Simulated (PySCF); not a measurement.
# C$_{5}$H$_{7}$ClO$_{2}$ (charge −1, doublet): what the fields show

The calculation's input:

```
{"job": {"kind": "epr", "basis": "pcH-1"}, "charge": -1, "multiplicity": 2}
C      2.127399    -0.467059    -0.573534
C      1.336545     0.462930    -0.112043
Cl     1.879122     1.688562     1.952011
C     -0.074864     0.768592    -0.327923
C     -0.905316     0.532686     0.956596
O     -1.999495    -0.278677     0.551070
C     -1.520262    -0.966232    -0.566601
O     -0.770619    -0.078401    -1.312675
H      3.156994    -0.541705    -0.257009
H      1.815893    -1.215839    -1.313018
H     -0.188836     1.792075    -0.702422
H     -0.292497     0.014884     1.701074
H     -1.294420     1.453852     1.386705
H     -0.903687    -1.834806    -0.243084
H     -2.370370    -1.322875    -1.161060
```

Run with:

```sh
OMP_NUM_THREADS=1 python probes_run.py task.json out
```

Geometry: GFN2-xTB; at this geometry the atoms fall into two loosely joined parts.

Method: UKS B3LYP, pcH-1 on C Cl H O, non-relativistic, mean-field spin-orbit, GIAO (PySCF 2.14.0, density-fitted response routines).

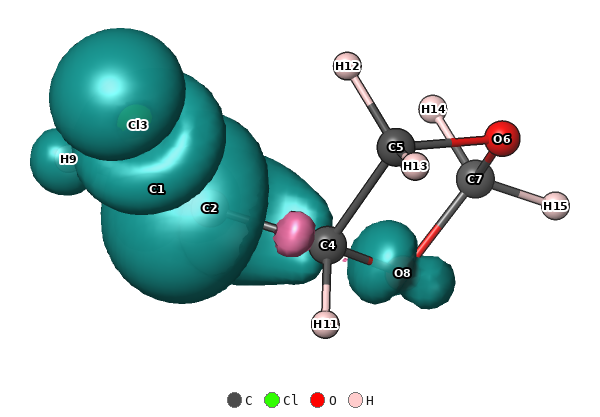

Figure 1. Isosurfaces of the spin density at +0.02 (teal) and −0.02 e/Å³ (pink), seen from one side.

Question: Describe the spin distribution.

Answer: The unpaired spin (1 electron) lies mostly on C2 (about 0.5) and Cl3 (about 0.3), in electrons by Hirshfeld's partition.

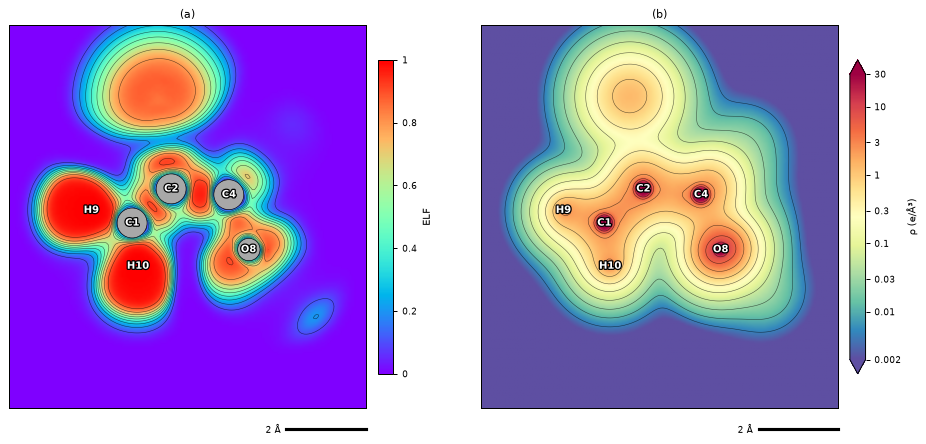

Figure 2. (a) ELF; (b) electron density on the plane of atoms C1, C2 and C4. Grey discs cover the atomic cores in the ELF map.

Question: Interpret the plot.

Answer:
- The section cuts through C, O and H sites.
- C–C (1.31 Å): ρ is about 2.4 e/Å³ halfway; the ELF peaks at about 0.90 between the atoms: a multiple bond.
- C–H (1.08 Å): ρ at the midpoint is about 2 e/Å³; the ELF climbs to about 1 towards the hydrogen, as it does in any bond to H: a covalent bond by its length.
- C–C (1.46 Å): ρ is about 1.9 e/Å³ halfway; the ELF peaks at about 0.95 between the atoms, as expected for localised, covalent bonding.
- C–O (1.47 Å): the density is about 1.8 e/Å³ at the midpoint, with its minimum of 1.6 e/Å³ about 0.6 Å from C; the ELF peaks at about 0.85 between the atoms (a shared but strongly polarised pair).
- The ELF also peaks beside O8, away from the bonds: non-bonding electrons, paired or unpaired.

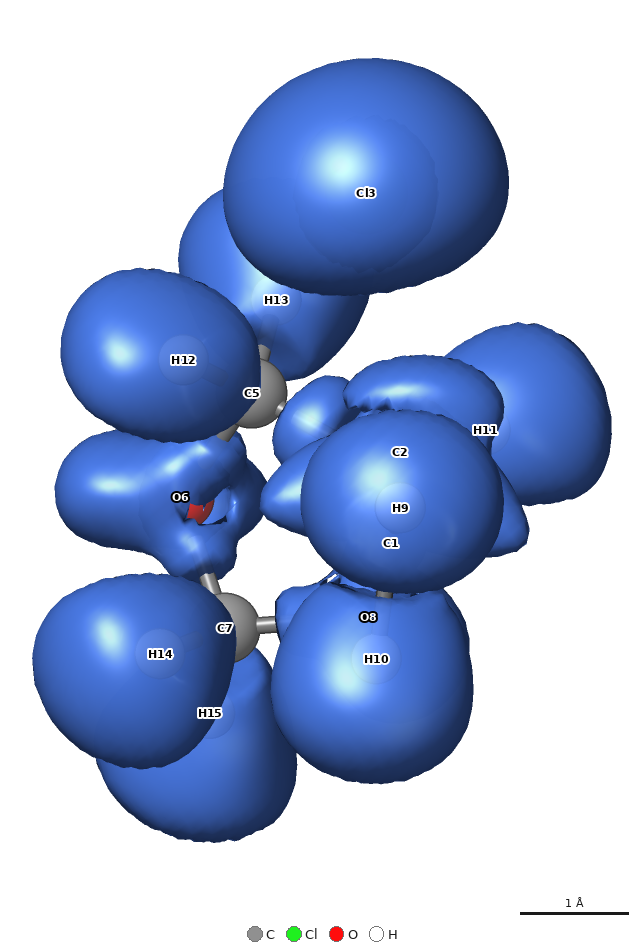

Figure 3. Isosurface of the electron localisation function at 0.75 (blue), seen at an oblique angle. Core shells and regions of very low density are left out.

Question: What do the ELF domains correspond to?

Answer: At this value the surface marks out one region between bonded C–C atoms (shared pairs), seven regions around hydrogen nuclei, one region on C in which the atom's valence shell and bonds are merged, two regions on O in which the atom's valence shell and bonds are merged and one region wrapped around Cl (its valence shell). Profiles from the grid: C2···Cl3 (2.46 Å): the ELF dips to about 0.25 between them.

Run time: the PySCF run behind this (15 atoms in its input) needed 46 s on one thread of AMD EPYC 9B45, with a peak memory of 1.1 GiB. The host was shared with other jobs, which can slow a run.
